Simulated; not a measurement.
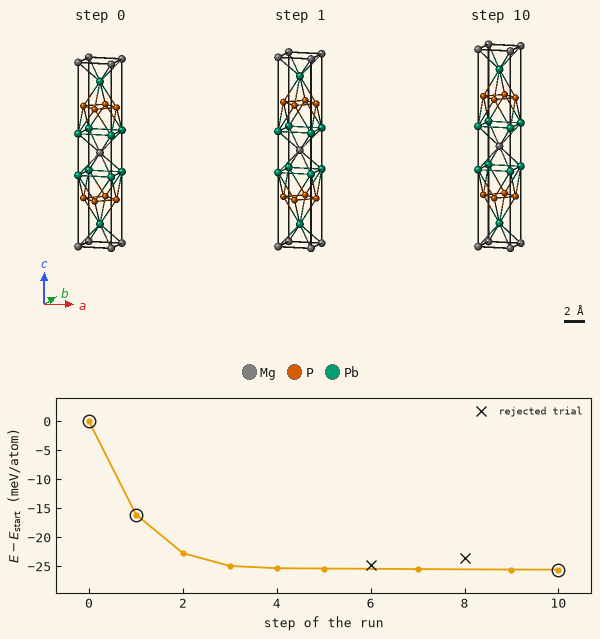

Frames of a relaxation of solid MgP$_{2}$Pb$_{2}$ (built on the BaCu2S2-139 type type), marked on the history of the run. A ball-and-stick model of the conventional cell (2 times the calculation's cell), seen slightly off an axis. Lengths and directions refer to the drawn axes.

Method: DFT, r2SCAN+rVV10, plane waves, PAW.

Input file:
```yaml
crystal:
  lattice:
    - [-1.7424488218, 1.7424488218, 9.3391940736]
    - [1.7424488218, -1.7424488218, 9.3391940736]
    - [1.7424488218, 1.7424488218, -9.3391940736]
  atoms:
    - { symbol: Mg, position: [0.0, 0.0, 0.0] }
    - { symbol: P, position: [0.75, 0.25, 0.5] }
    - { symbol: P, position: [0.25, 0.75, 0.5] }
    - { symbol: Pb, position: [0.6131786837, 0.6131786837, 0.0] }
    - { symbol: Pb, position: [0.3868213163, 0.3868213163, 0.0] }
kpoints:
  mp_grid: { grid: [10, 10, 10] }
hamiltonian:
  xc: r2scan
  dispersion: rvv10
scf:
  occupations: { method: fermi_dirac, width: 0.03 }
relax:
  f_tol: 0.01
  cell: {}
  max_steps: 120
```

Launched with:
```bash
dft run input.yaml --threads 2 --pin off --max-ram 2211MiB --backend cpu --events-out ev --progress --plain --runs-dir out
```

Question: Describe the path.

Answer: The run was cut off at its time limit before the relaxation converged, so the last structure is only a point on the way. The largest moves relative to the cell, 0.065 Å, are those of Pb4 and Pb5. Pb4 goes along −c. P and Mg stay in place. The drawn cell changes as follows: a = b 3.485 → 3.397 Å (−2.5 %), c 18.678 → 20.005 Å (+7.1 %); the volume changes by +1.8 %. Near-neighbour distances that change, for instance: P2–Pb4 3.093 → 3.277 Å, Mg1–Mg1 3.485 → 3.397 Å, Pb4–Pb4 3.485 → 3.397 Å, P2–P3 2.464 → 2.402 Å. The space group stays I4/mmm (No. 139). Over 8 accepted moves (10 points after the start) the energy falls by 25.5 meV per atom. The largest force component goes from 0.43 to 0.0066 eV/Å. The pressure goes from 0.65 to 0.00 GPa. The line search rejected the trial steps at points 6, 8 of the run. From step 0 to 1: Pb atoms move most (0.09 Å), volume +1.6 %, energy −16.0 meV per atom. From step 1 to 10: Pb atoms move most (0.02 Å), volume +0.1 %, energy −9.5 meV per atom.

Timing: the r2SCAN+rVV10 relaxation behind this (5 atoms in its input) was stopped at its time limit after 12 min of wall time on 2 threads of Intel Xeon at 2.5 GHz (Skylake/Cascade Lake), with a peak memory of 1 GiB. The host was shared with other jobs. The program was a development build.
